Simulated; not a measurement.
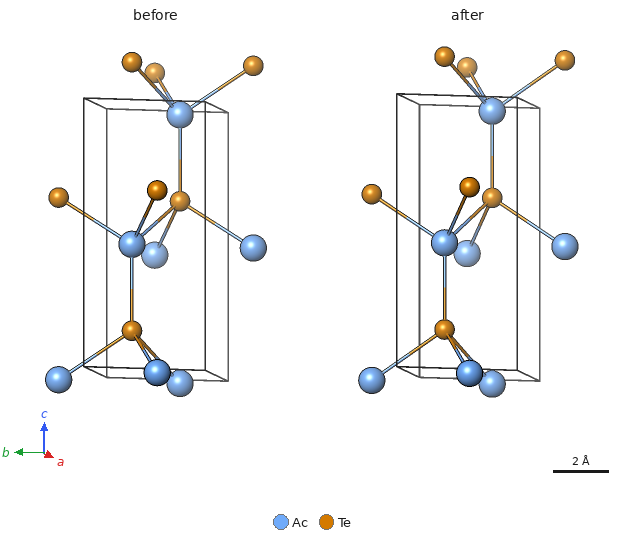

The structure of a crystal of AcTe (built on the wurtzite type) before (left) and after (right) a relaxation, at one scale.

The picture is a ball-and-stick view of the cell of the calculation, seen from a free direction.

Case: volume 49.160 Å^3/atom.

Level of theory: DFT PBEsol, scalar-relativistic, plane waves, PAW. Set-up: plane-wave cutoff 600 eV; k-point mesh 8 × 8 × 4; occupations gaussian; smearing width 0.05 eV; no spin polarisation; cell relaxed at fixed volume; force threshold 0.01 eV/Å; at most 40 steps.

Q: Summarise the run.

A: The largest moves relative to the cell, 0.021 Å, are those of Ac and Te atoms. By element the largest moves are Ac 0.021 Å, Te 0.021 Å. The drawn cell changes at constant volume: a = b 4.772 → 4.734 Å (−0.8 %), c 9.973 → 10.131 Å (+1.6 %). Some distances before and after: Ac–Te 3.279 → 3.299 Å, Ac–Te 3.209 → 3.218 Å. The space group stays P6_3mc (No. 186). The energy falls by 0.7 meV per atom in 3 accepted moves (5 points after the start). The largest force component goes from 0.014 to 0.00049 eV/Å. Pressure: −1.42 GPa at the start and −1.75 GPa at the end. The line search rejected the trial step at point 2 of the run. The SCF was repeated once at an unchanged geometry on a basis and grid sized afresh for the cell, which shifted the energy by less than 0.05 meV per atom at most.

A run of the PBEsol fixed-volume relaxation behind this (4 atoms in its input) took 21 s on 4 threads of Intel Xeon Platinum 8488C (Sapphire Rapids), with a peak memory of 1.2 GiB. The command was `dft run input.yaml --threads 4 --pin off --max-ram 8192MiB --backend cpu --events-out ev --progress --plain --runs-dir out`. The host was shared with other jobs. The program was a development build.
